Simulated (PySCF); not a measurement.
**C₆H₉OP (SMILES C#CP(C)CC(C)=O): density, localisation and related maps**

```xyz
17

C    -1.5281    2.9162   -1.5401
C    -1.3118    2.0256   -0.7623
P    -1.0475    0.8315    0.5236
C    -2.1264   -0.4945   -0.1954
C     0.6065    0.2419   -0.1434
C     1.0632   -0.8484    0.7858
C     2.4681   -1.3512    0.5941
O     0.3214   -1.2639    1.6416
H    -1.7060    3.6665   -2.2550
H    -3.1663   -0.1932   -0.0784
H    -1.9659   -1.4159    0.3599
H    -1.9169   -0.6513   -1.2535
H     1.3258    1.0649   -0.1593
H     0.5155   -0.1380   -1.1656
H     2.6898   -1.4890   -0.4611
H     2.6145   -2.2830    1.1342
H     3.1570   -0.6062    0.9901
```

Geometry: GFN2-xTB.

The calculation used CAM-B3LYP/def2-SVPD, SCF density, gas phase in PySCF.

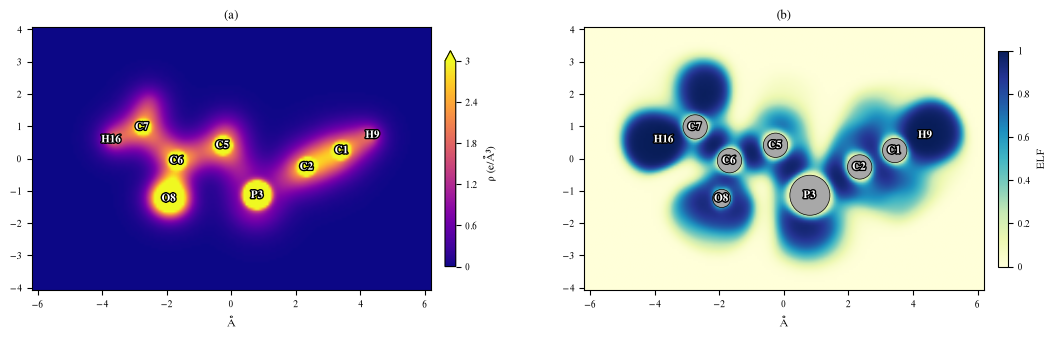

Figure 1. (a) electron density; (b) electron localisation function on the plane of atoms C2, P3 and C5. Grey discs cover the atomic cores in the ELF map.

Read the bonding off the picture.

Atoms in the plane: C, P, O and H.
C–C (1.20 Å): ρ at the midpoint is about 2.7 e/Å³; the ELF peaks at about 0.85 between the atoms (a multiple bond).
C–O (1.21 Å): the density is about 3.4 e/Å³ at the midpoint; the ELF peaks at about 0.85 between the atoms (a multiple bond).
C–P (1.77 Å): ρ is about 1.2 e/Å³ halfway; the ELF peaks at about 0.95 between the atoms, as expected for localised, covalent bonding.
C–H (1.05 Å): ρ at the midpoint is about 2.1 e/Å³; the ELF climbs to about 1 towards the hydrogen, as it does in any bond to H; a covalent bond by its length.
C–P (1.88 Å): ρ is about 1.1 e/Å³ halfway; the ELF peaks at about 0.95 between the atoms, as expected for localised, covalent bonding.
The ELF also peaks beside P3 and O8, away from the bonds: lone-pair regions.

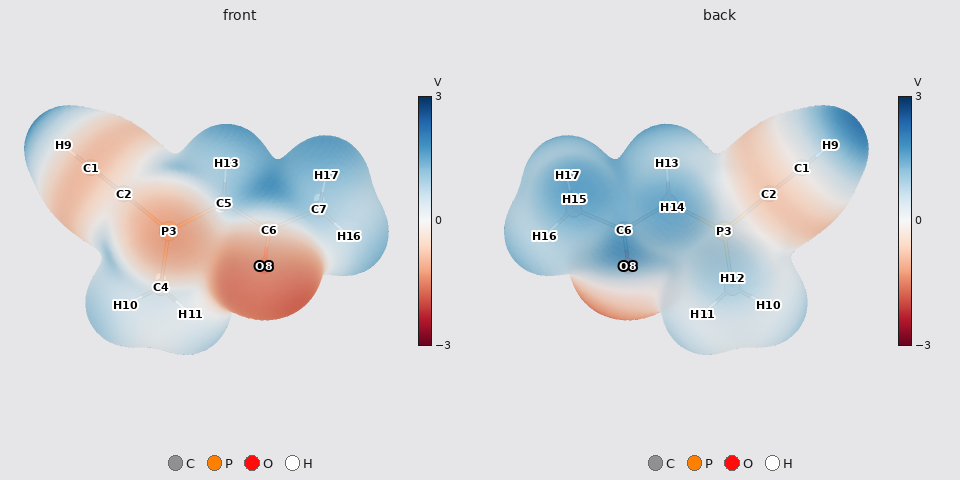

Figure 2. The molecular electrostatic potential painted on the density surface at 0.004 e/bohr³, seen from the front and from behind; the colour scale runs from red (negative) to blue (positive).

Where is the surface potential most negative and most positive?

The most negative region (about −1.7 V) lies over O8, the most positive (about +2.0 V) over H9. O8 is a likely acceptor of a hydrogen bond.

How polar is the molecule by this calculation?

Its dipole moment is 3.30 D.

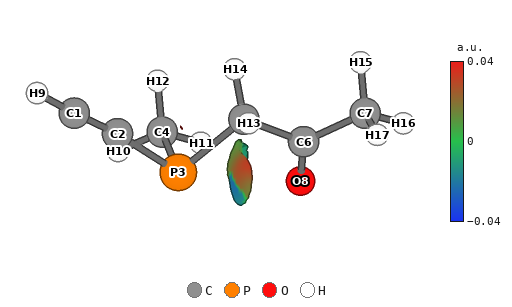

Figure 3. Non-covalent interaction (NCI) plot: the surface where the reduced density gradient is 0.5, for densities under 0.05 a.u., coloured by sign(λ₂)ρ; seen from one side.

Which non-covalent interactions does the plot reveal?

P3···O8 (2.7 Å): a weak contact, attractive (blue-green) on one side and crowded (olive to red) on the other.

Run time: the TDDFT CAM-B3LYP/def2-SVPD run behind this (17 atoms in its input) needed 3.6 min on one thread (processor not recorded).
